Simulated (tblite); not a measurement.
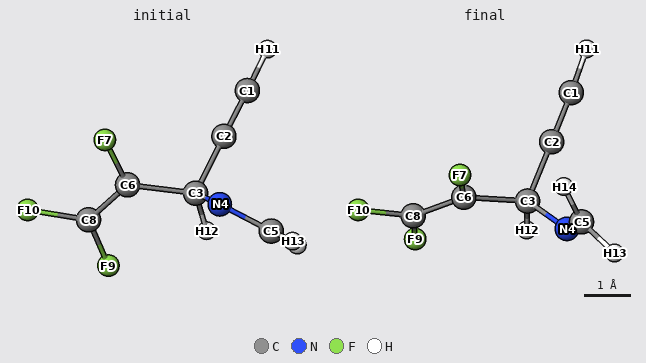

The structure of C$_{6}$H$_{4}$F$_{3}$N (charge +1, multiplicity 2) before (left) and after (right) a relaxation, at one scale.

The picture is a ball-and-stick view, seen at a tilt.

The calculation used GFN2-xTB geometry optimisation, gas phase in tblite 0.8.0. 

Summarise the run.

Answer. The energy falls by 72.7 kJ/mol in 183 geometry steps. H14 moves most after the best rigid fit: 2.59 Å. By element the largest moves are H 2.59 Å, F 1.16 Å, N 1.12 Å, C 0.51 Å. Some distances before and after: C8–F10 1.360 → 1.296 Å, C8–F9 1.355 → 1.307 Å, N4–C5 1.274 → 1.229 Å, C3–N4 1.454 → 1.413 Å. Bond angles that change, for instance: C3–N4–C5 115.7° → 137.7°, F9–C8–F10 119.0° → 113.1°, C6–C8–F10 120.2° → 124.9°. Among other motions, groups turn about C3–N4 by about 150°. Cost: 1.1 s on 1 thread of Arm Neoverse V2, with other jobs on the host.
